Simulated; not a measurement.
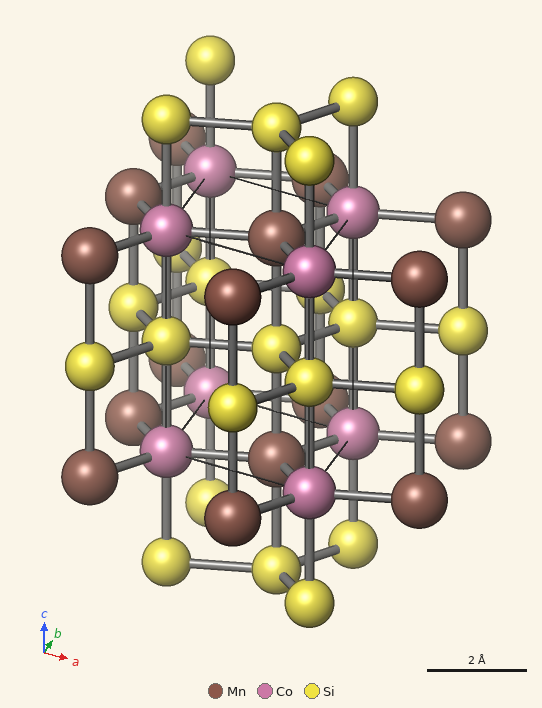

Ball-and-stick drawing of the structure, looking slightly off an axis. The conventional unit cell is drawn as a box. Neighbours across the faces are drawn wherever a bond reaches them. Cell: a = 3.97 Å, b = 3.97 Å, c = 4.73 Å, α = 90.00°, β = 90.00°, γ = 120.00°.

The initial geometry was a random cell made by a generator, so it need not be a real form of the compound. Earlier steps of the study may have refined or changed the cell and positions. It went into a calculation with the program.

Q: Describe the crystal.

A: The formula is MnCoSi₂. The atoms follow space group P-6m2 (No. 187); the Bravais lattice is primitive hexagonal. With Z = 1, the cell contains 1 Mn, 1 Co, 2 Si. Numbers of bonded neighbours, as drawn: Mn 5, Co 5 and Si 5.

Setup: unnamed code, DFT PBE, scalar-relativistic, plane waves, PAW; a plane-wave cutoff of 420 eV, 12×12×10 k-mesh, Gaussian smearing of 0.1 eV, no spin polarisation (a spin-restricted run, not always the ground state).

Q: How large a gap does the method give, if there is one?

A: A metal: bands cross the Fermi level.

Q: What charge does Bader's analysis assign to each element?

A: Mn +0.22 e; Co -0.32 e; Si -0.05 to +0.15 e.

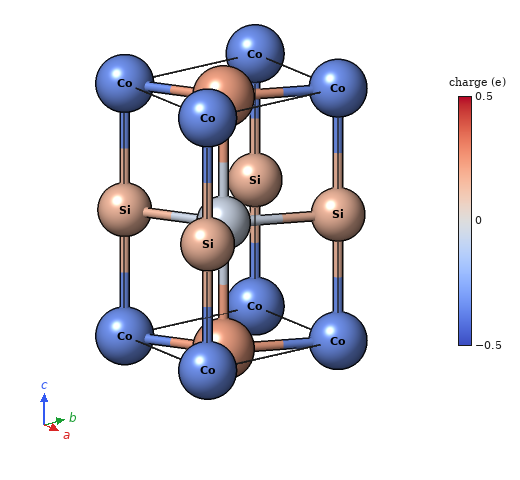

The atoms coloured by those charges. The run's cell of 4 atoms is drawn.

Q: Do the forces and the stress vanish for this geometry?

A: Yes. All forces vanish to within 0.01 eV/Å. The pressure is 0.0 GPa, close to zero.

The PBE single point behind this (4 atoms in its input) took 1.9 min of wall time on one thread of Intel Xeon at 2.7 GHz, with a peak memory of 0.54 GiB. Command: `dft run input.yaml --threads 1 --pin off --max-ram 2560MiB --backend cpu --events-out ev --progress --plain --runs-dir out`. The host was shared, and the program was a development build.
